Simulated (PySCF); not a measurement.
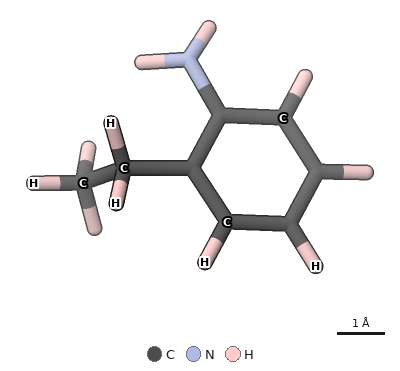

C8H11N, before the relaxation. Style: stick. Shown at a tilt.

The start comes from GFN2-xTB.

These are results of PySCF, PBE0-D3(BJ)/def2-SVP geometry optimisation, gas phase, not measurements.

```xyz
20

C     2.4736    0.3595   -0.2334
C     1.2089    0.7941   -0.9794
C    -0.0065    0.0631   -0.4723
C    -0.4305   -1.0915   -1.1106
C    -1.5312   -1.8054   -0.6698
C    -2.2311   -1.3560    0.4359
C    -1.8224   -0.2118    1.0911
C    -0.7093    0.5076    0.6572
N    -0.3688    1.6855    1.3023
H     2.6290   -0.7101   -0.3565
H     3.3448    0.8837   -0.6210
H     2.3946    0.5647    0.8326
H     1.3370    0.5746   -2.0412
H     1.0687    1.8732   -0.8822
H     0.1158   -1.4366   -1.9776
H    -1.8411   -2.7007   -1.1876
H    -3.0947   -1.8984    0.7921
H    -2.3657    0.1416    1.9570
H    -0.7698    1.8015    2.2194
H     0.5935    1.9721    1.2410
```

**Predict the outcome.**

Over 5 geometry steps the energy falls by 5.17 kJ/mol. Largest force component: 0.54 eV/Å at the start, 0.022 eV/Å at the end. H10 moves most after the best rigid fit: 0.11 Å. By element the largest moves are H 0.11 Å, C 0.06 Å, N 0.05 Å. Near-neighbour distances that change, for instance: C4–H15 1.081 → 1.094 Å, C1–H10 1.088 → 1.100 Å, C3–C8 1.403 → 1.414 Å, C3–C4 1.386 → 1.396 Å. Bond angles that change, for instance: C1–C2–C3 111.4° → 113.5°.

The structure at the end:

```xyz
20

C     2.4852    0.4155   -0.2081
C     1.2135    0.7700   -0.9790
C    -0.0084    0.0402   -0.4883
C    -0.4605   -1.1129   -1.1316
C    -1.5763   -1.8207   -0.6886
C    -2.2608   -1.3594    0.4339
C    -1.8311   -0.2159    1.0978
C    -0.7054    0.4963    0.6542
N    -0.3233    1.6625    1.2957
H     2.7050   -0.6592   -0.2960
H     3.3553    0.9747   -0.5858
H     2.3887    0.6325    0.8683
H     1.3628    0.5406   -2.0456
H     1.0362    1.8590   -0.9301
H     0.0831   -1.4594   -2.0160
H    -1.9080   -2.7176   -1.2154
H    -3.1403   -1.8941    0.8015
H    -2.3733    0.1421    1.9780
H    -0.6983    1.7943    2.2256
H     0.6509    1.9224    1.2266
```

After the run, drawn alike:

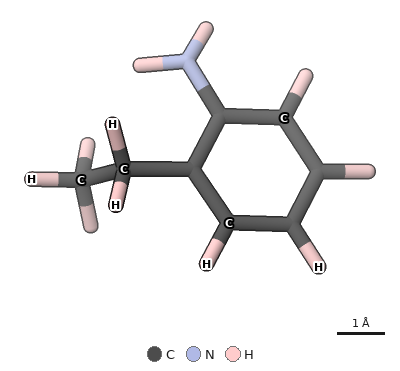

Timing: the PBE0-D3(BJ)/def2-SVP geometry optimisation behind this (20 atoms in its input) took 2.4 min (wall time) on one thread (processor not recorded).
